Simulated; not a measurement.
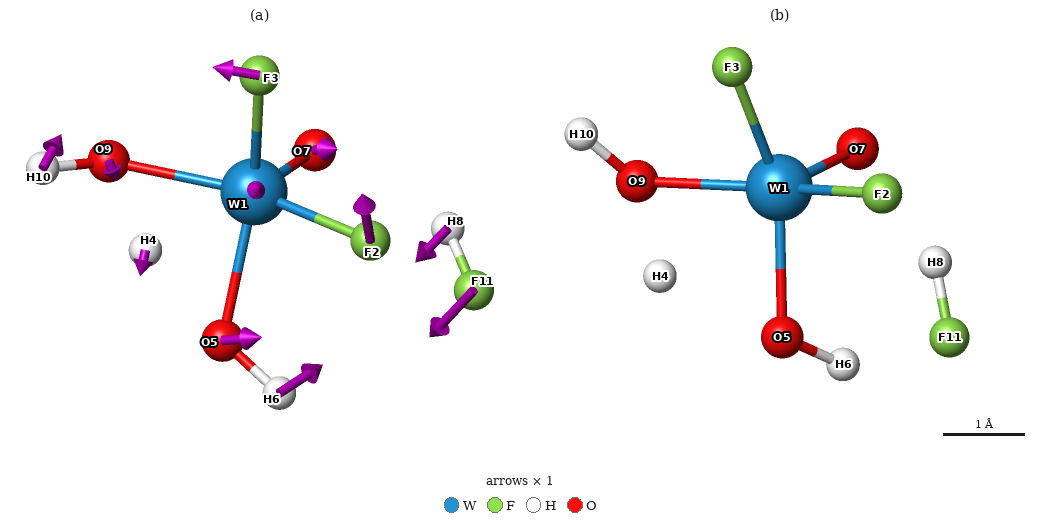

The structure of WH4O3F3 (multiplicity 2) before (left) and after (right) a relaxation, at one scale. The purple arrows give the displacements, at their true length.

A ball-and-stick model, seen at a tilt.

The run was meant to prepare an end point of a later path (reaction) calculation, from a guessed geometry; whether the relaxed structure still is that end point isn't judged here.

Theory: UKS PBE/def2-SVP. Settings: collinear spin; force threshold 0.03 eV/Å; at most 50 steps.

### What changed between the two?

After 17 accepted moves (20 points after the start) the energy has fallen by 35.9 kJ/mol. The largest force component goes from 0.97 to 0.024 eV/Å. The line search rejected the trial steps at points 11, 13, 16 of the run, counted from 0. The atom that moves furthest after the best rigid fit is F11 (1.02 Å). By element the largest moves are F 1.02 Å, H 0.77 Å, O 0.58 Å, W 0.27 Å. Among the contacts that change: W1–F11 3.145 → 3.353 Å, W1–H8 2.821 → 2.863 Å, W1–O5 1.908 → 1.873 Å, W1–F2 1.866 → 1.892 Å. Bond angles that change, for instance: W1–O9–H10 135.0° → 124.6°, F3–W1–O9 89.2° → 82.5°, F2–W1–O5 84.0° → 90.2°. Among other motions, groups turn about W1–O5 by about 65°, W1–O9 by about 60°.

The PBE/def2-SVP relaxation behind this (11 atoms in its input) took 82 s of wall time on 4 threads of Arm Neoverse V2, with a peak memory of 0.25 GiB. Launch command: `dft run input.yaml --threads 4 --pin off --max-ram 5120MiB --backend cpu --events-out ev --progress --plain --runs-dir out`. The host was shared, and the program was a development build.
